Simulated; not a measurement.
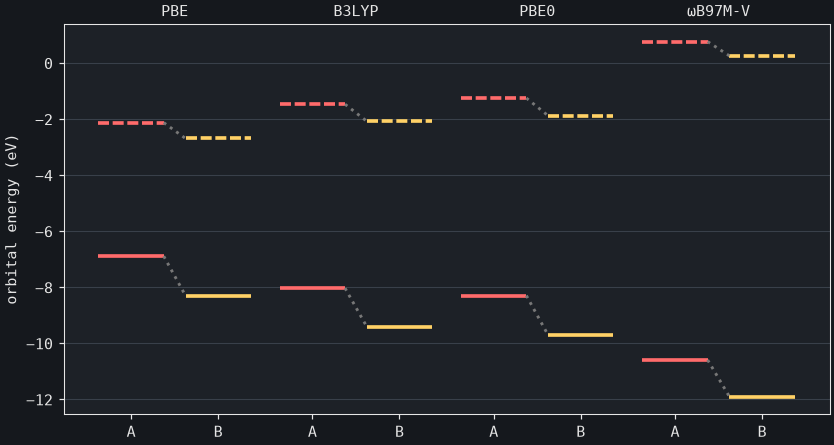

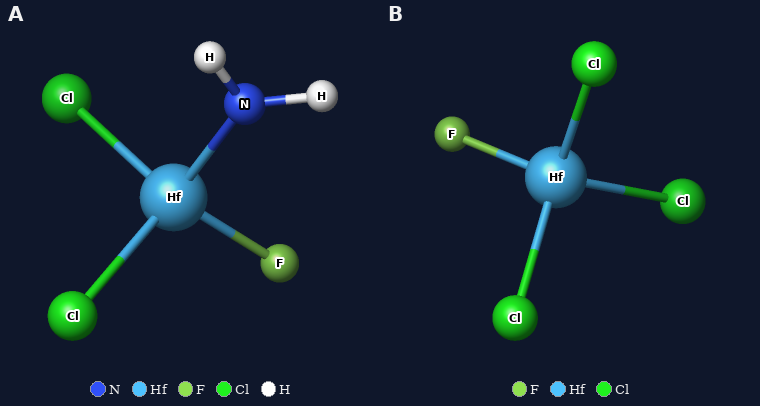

One change: A, HfNH₂Cl₂F (SMILES [NH2][Hf]([F])([Cl])[Cl]), becomes B, HfCl₃F (SMILES [F][Hf]([Cl])([Cl])[Cl]). NH₂ on Hf is replaced by Cl. HOMO (solid) and LUMO (dashed) computed in def2-TZVPP at PBE0-D4/def2-TZVP geometries, both minima by their frequencies, gas phase. Empty levels above zero depend strongly on the basis.

What does the change do to HOMO and LUMO?

PBE: the HOMO falls by 1.41 eV, the LUMO falls by 0.56 eV, and the separation goes from 4.76 to 5.61 eV. B3LYP: the HOMO falls by 1.38 eV, the LUMO falls by 0.61 eV, and the separation goes from 6.56 to 7.33 eV. PBE0: the HOMO falls by 1.41 eV, the LUMO falls by 0.63 eV, and the separation goes from 7.05 to 7.83 eV. ωB97M-V: the HOMO falls by 1.31 eV, the LUMO falls by 0.51 eV, and the separation goes from 11.36 to 12.16 eV.

Do the functionals agree on the effect?

They agree on the direction for both levels; the HOMO shift lies between −1.41 and −1.31 eV and the LUMO shift between −0.63 and −0.51 eV, while the separations themselves differ by up to 6.6 eV between functionals.

Caveats: core potentials past krypton; spin-orbit coupling is left out, and with Hf it can shift these values.
